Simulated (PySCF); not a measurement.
Geometry relaxation, with input and output: C₇H₈F (charge +1)

System: C₇H₈F, charge +1, SMILES CC1C=CC(=[F+])C=C1.
Method: PBE0-D3(BJ)/def2-SVP geometry optimisation, gas phase (PySCF 2.14.0).

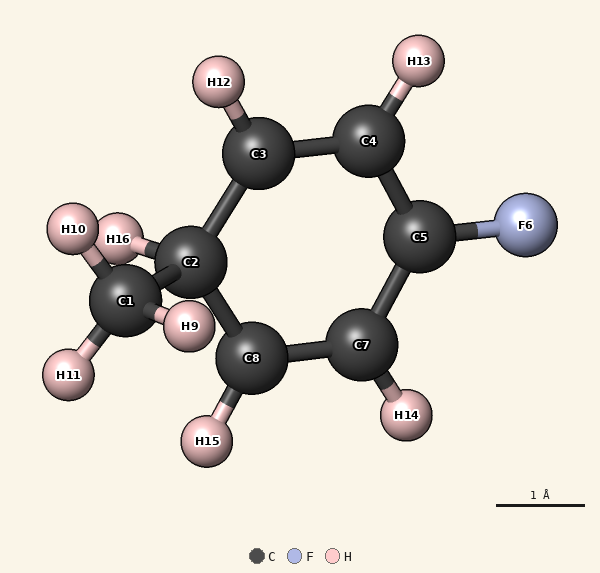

*The structure as given in the input (ball-and-stick view, seen at a tilt; atoms are numbered from 1 in the order of the input).*

Bond lengths as drawn: C–C 1.36 to 1.55 Å, C–F 1.30 Å and C–H 1.08 to 1.11 Å.

### Input
```
{"job": {"xc": "PBE0", "basis": "def2-SVP", "d3": "d3bj", "grid": 1, "kind": "geom"}, "charge": 1, "multiplicity": 1}
C      2.143831    -0.206206     0.029635
C      0.707363    -0.073032    -0.530957
C     -0.151950    -1.227753    -0.254409
C     -1.448996    -1.087478     0.138290
C     -1.972662     0.205212     0.311826
F     -3.209373     0.333910     0.704758
C     -1.209160     1.364540     0.092404
C      0.090703     1.235587    -0.295013
H      2.111005    -0.187985     1.115356
H      2.592751    -1.141020    -0.292003
H      2.763544     0.615467    -0.315825
H      0.277505    -2.213406    -0.370543
H     -2.083917    -1.938416     0.339241
H     -1.666153     2.329963     0.256826
H      0.704893     2.113715    -0.440225
H      0.872484    -0.105004    -1.629186
```

The first line tells a small driver script what to run in PySCF; the rest is the geometry in Å.

Machine: 1 CPU thread, shared host.

Run as:
```bash
OMP_NUM_THREADS=1 python <driver script> task.json out
```

### Output
```
step   0  E = -370.42546414  max force = 0.015717
step   1  E = -370.42650346  max force = 0.003775
step   2  E = -370.42688392  max force = 0.004081
step   3  E = -370.42696614  max force = 0.003340
step   4  E = -370.42703499  max force = 0.001494
step   5  E = -370.42704142  max force = 0.001480
step   6  E = -370.42706174  max force = 0.000392
step   7  E = -370.42706710  max force = 0.000433
optimisation converged
```

### Trajectory as extended XYZ (Å, eV, eV/Å), 7 of the 8 frames kept, from step=0 to step=7
```
16
Properties=species:S:1:pos:R:3:forces:R:3 step=0 energy=-10079.79030
C     2.1438   -0.2062    0.0296   -0.4220   0.0422   0.0806
C     0.7074   -0.0730   -0.5310    0.2310  -0.0158   0.2120
C    -0.1520   -1.2277   -0.2544   -0.1411   0.4413   0.0490
C    -1.4490   -1.0875    0.1383   -0.0024  -0.1539   0.0028
C    -1.9727    0.2052    0.3118   -0.5307   0.0664   0.1994
F    -3.2094    0.3339    0.7048    0.8082  -0.0996  -0.2764
C    -1.2092    1.3645    0.0924    0.0335   0.1522   0.0032
C     0.0907    1.2356   -0.2950   -0.2259  -0.4022   0.0577
H     2.1110   -0.1880    1.1154    0.0528   0.0013   0.4336
H     2.5928   -1.1410   -0.2920    0.1567  -0.3649  -0.1593
H     2.7635    0.6155   -0.3158    0.2321   0.3272  -0.1688
H     0.2775   -2.2134   -0.3705    0.1380  -0.4539  -0.0983
H    -2.0839   -1.9384    0.3392   -0.2667  -0.3444   0.0751
H    -1.6662    2.3300    0.2568   -0.1935   0.3862   0.0682
H     0.7049    2.1137   -0.4402    0.2216   0.4192  -0.1151
H     0.8725   -0.1050   -1.6292   -0.0915  -0.0012  -0.3638
16
Properties=species:S:1:pos:R:3:forces:R:3 step=1 energy=-10079.81858
C     2.1067   -0.1875   -0.0795    0.0566  -0.0079  -0.0026
C     0.6669   -0.0627   -0.6350   -0.0401  -0.0020  -0.1843
C    -0.1720   -1.2309   -0.3270    0.0146  -0.0935   0.0466
C    -1.4151   -1.1160    0.2191   -0.0041  -0.0009  -0.0264
C    -1.8855    0.1829    0.5154    0.1605  -0.0400   0.1778
F    -2.9929    0.2871    1.1604   -0.1941   0.0634  -0.1062
C    -1.1910    1.3689    0.1882   -0.0079   0.0039  -0.0176
C     0.0520    1.2442   -0.3568    0.0427   0.0856   0.0380
H     2.0934   -0.1721    1.0187   -0.0028  -0.0019  -0.0046
H     2.5609   -1.1293   -0.4162   -0.0025   0.0170  -0.0035
H     2.7252    0.6461   -0.4389   -0.0085  -0.0169  -0.0046
H     0.2437   -2.2247   -0.5310   -0.0288   0.0544  -0.0170
H    -2.0409   -1.9764    0.4677    0.0237   0.0099   0.0184
H    -1.6498    2.3349    0.4119    0.0144  -0.0215   0.0247
H     0.6405    2.1410   -0.5846   -0.0473  -0.0480  -0.0122
H     0.7795   -0.0861   -1.7514    0.0235  -0.0016   0.0733
16
Properties=species:S:1:pos:R:3:forces:R:3 step=2 energy=-10079.82893
C     2.1169   -0.1935   -0.0950    0.0264  -0.0047   0.0034
C     0.6679   -0.0655   -0.6290   -0.0345   0.0028  -0.0187
C    -0.1711   -1.2317   -0.3075    0.0045   0.0296   0.0194
C    -1.4138   -1.1122    0.2400   -0.0777  -0.0279   0.1110
C    -1.8903    0.1866    0.5300    0.0289   0.0855  -0.2098
F    -3.0425    0.3145    1.0904    0.0091  -0.1064   0.0032
C    -1.1831    1.3665    0.2084    0.0417   0.0512   0.0579
C     0.0590    1.2430   -0.3391    0.0004  -0.0214   0.0218
H     2.1203   -0.1789    1.0032    0.0013  -0.0007  -0.0041
H     2.5648   -1.1347   -0.4400   -0.0010   0.0004  -0.0057
H     2.7306    0.6390   -0.4639   -0.0021  -0.0012  -0.0055
H     0.2371   -2.2251   -0.5203   -0.0127   0.0012  -0.0151
H    -2.0432   -1.9718    0.4798    0.0150  -0.0114   0.0200
H    -1.6430    2.3331    0.4244    0.0093   0.0049   0.0243
H     0.6420    2.1389   -0.5760   -0.0088   0.0007  -0.0168
H     0.7695   -0.0888   -1.7443    0.0001  -0.0027   0.0148
16
Properties=species:S:1:pos:R:3:forces:R:3 step=4 energy=-10079.83304
C     2.1250   -0.1963   -0.1117   -0.0072   0.0082  -0.0121
C     0.6652   -0.0661   -0.6196    0.0203  -0.0084   0.0448
C    -0.1678   -1.2337   -0.2874   -0.0248   0.0768  -0.0199
C    -1.4119   -1.1091    0.2553   -0.0287  -0.0534  -0.0182
C    -1.9027    0.1918    0.5055    0.0197   0.0152   0.0745
F    -3.0775    0.3063    1.0219    0.0124  -0.0130  -0.0254
C    -1.1809    1.3738    0.2263   -0.0131  -0.0480  -0.0255
C     0.0624    1.2429   -0.3170    0.0107   0.0138  -0.0364
H     2.1502   -0.1845    0.9861    0.0004   0.0002   0.0006
H     2.5652   -1.1366   -0.4690   -0.0005  -0.0023  -0.0002
H     2.7312    0.6364   -0.4918    0.0035   0.0027   0.0015
H     0.2382   -2.2272   -0.5020    0.0097  -0.0060   0.0256
H    -2.0391   -1.9675    0.5038   -0.0120  -0.0027  -0.0017
H    -1.6357    2.3406    0.4518    0.0026   0.0020  -0.0068
H     0.6467    2.1369   -0.5564    0.0220   0.0077   0.0220
H     0.7528   -0.0881   -1.7347   -0.0148   0.0073  -0.0227
16
Properties=species:S:1:pos:R:3:forces:R:3 step=5 energy=-10079.83322
C     2.1252   -0.1935   -0.1110   -0.0027  -0.0077  -0.0167
C     0.6660   -0.0623   -0.6193    0.0271   0.0109   0.0228
C    -0.1686   -1.2287   -0.2881    0.0218  -0.0425  -0.0182
C    -1.4144   -1.1150    0.2529   -0.0231   0.0323  -0.0090
C    -1.9042    0.1856    0.5058    0.0376   0.0132   0.0226
F    -3.0775    0.3045    1.0238    0.0044  -0.0226  -0.0149
C    -1.1817    1.3662    0.2230   -0.0140   0.0761  -0.0106
C     0.0638    1.2466   -0.3184   -0.0378  -0.0514   0.0087
H     2.1501   -0.1816    0.9868   -0.0008   0.0007   0.0006
H     2.5641   -1.1345   -0.4680    0.0034   0.0021   0.0025
H     2.7327    0.6385   -0.4909   -0.0012  -0.0002   0.0008
H     0.2431   -2.2212   -0.4981    0.0061   0.0008   0.0072
H    -2.0397   -1.9756    0.4997    0.0066  -0.0036  -0.0055
H    -1.6391    2.3319    0.4485   -0.0065   0.0017   0.0014
H     0.6485    2.1428   -0.5505   -0.0074  -0.0065   0.0140
H     0.7530   -0.0839   -1.7352   -0.0135  -0.0032  -0.0058
16
Properties=species:S:1:pos:R:3:forces:R:3 step=6 energy=-10079.83377
C     2.1257   -0.1924   -0.1112   -0.0026   0.0000  -0.0140
C     0.6662   -0.0628   -0.6183    0.0174   0.0012   0.0202
C    -0.1666   -1.2306   -0.2885    0.0019  -0.0171  -0.0025
C    -1.4127   -1.1143    0.2517   -0.0008   0.0060  -0.0103
C    -1.9031    0.1860    0.5060    0.0020   0.0010   0.0039
F    -3.0780    0.2991    1.0213   -0.0067  -0.0040  -0.0004
C    -1.1841    1.3689    0.2238   -0.0018  -0.0001  -0.0089
C     0.0612    1.2446   -0.3165    0.0013   0.0097  -0.0006
H     2.1512   -0.1813    0.9866   -0.0003   0.0007   0.0007
H     2.5661   -1.1324   -0.4691    0.0010   0.0020   0.0014
H     2.7318    0.6409   -0.4906    0.0000   0.0001   0.0013
H     0.2453   -2.2232   -0.4975    0.0016   0.0025   0.0047
H    -2.0387   -1.9747    0.4975    0.0022   0.0001  -0.0021
H    -1.6418    2.3347    0.4485   -0.0003  -0.0024   0.0001
H     0.6466    2.1405   -0.5477   -0.0010  -0.0018   0.0071
H     0.7523   -0.0834   -1.7346   -0.0138   0.0022  -0.0007
16
Properties=species:S:1:pos:R:3:forces:R:3 step=7 energy=-10079.83391
C     2.1275   -0.1893   -0.1119   -0.0040   0.0018  -0.0132
C     0.6669   -0.0614   -0.6153    0.0223  -0.0020   0.0207
C    -0.1639   -1.2313   -0.2872   -0.0021   0.0044   0.0014
C    -1.4115   -1.1163    0.2497   -0.0003  -0.0051  -0.0083
C    -1.9050    0.1828    0.5034   -0.0025  -0.0043  -0.0044
F    -3.0824    0.2923    1.0139   -0.0021   0.0023   0.0011
C    -1.1872    1.3673    0.2245   -0.0051  -0.0054  -0.0053
C     0.0598    1.2450   -0.3126    0.0025   0.0024   0.0005
H     2.1556   -0.1794    0.9859    0.0000   0.0008   0.0010
H     2.5686   -1.1282   -0.4718    0.0010   0.0015   0.0013
H     2.7315    0.6453   -0.4918    0.0008   0.0008   0.0017
H     0.2502   -2.2232   -0.4951    0.0021   0.0020   0.0025
H    -2.0368   -1.9776    0.4936    0.0002  -0.0008  -0.0011
H    -1.6468    2.3323    0.4487   -0.0007  -0.0011   0.0006
H     0.6447    2.1418   -0.5410    0.0007  -0.0005   0.0046
H     0.7502   -0.0805   -1.7319   -0.0126   0.0031  -0.0032
```

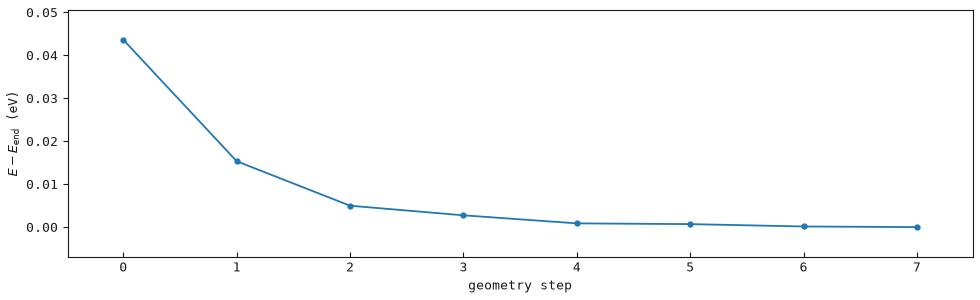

*Progress of the relaxation, step by step (steps are counted from 0).*

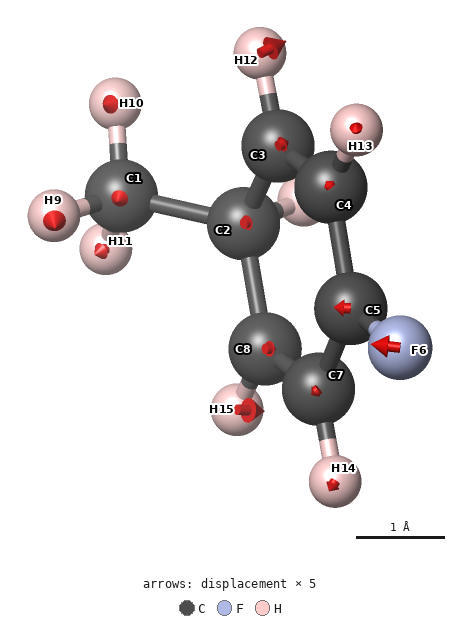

*The starting structure with the displacements as red arrows, magnified 5 times (ball-and-stick view, seen at a tilt). The two geometries are laid on each other by the best rigid fit.*

After 7 geometry steps the energy has fallen by 0.044 eV. Largest force component: 0.81 eV/Å at the start, 0.022 eV/Å at the end. The atom that moves furthest after the best rigid fit is H15 (0.081 Å). By element the largest moves are H 0.081 Å, F 0.068 Å, C 0.040 Å. Among the contacts that change: C5–F6 1.304 → 1.288 Å, C3–H12 1.081 → 1.095 Å, C1–H10 1.086 → 1.098 Å, C2–H16 1.111 → 1.120 Å. Among the angles that change: C1–C2–H16 102.6° → 104.6°. (Atoms are counted from 1 in the order of the input.)

### Results in brief

| quantity | value |
| --- | --- |
| outcome | converged |
| total energy | −370.427067 hartree |
| point group | Cs |
| wall time | 63 s |
| peak memory | 0.63 GiB |

Hardware: one thread of Arm Neoverse V2. The machine was shared with other jobs.
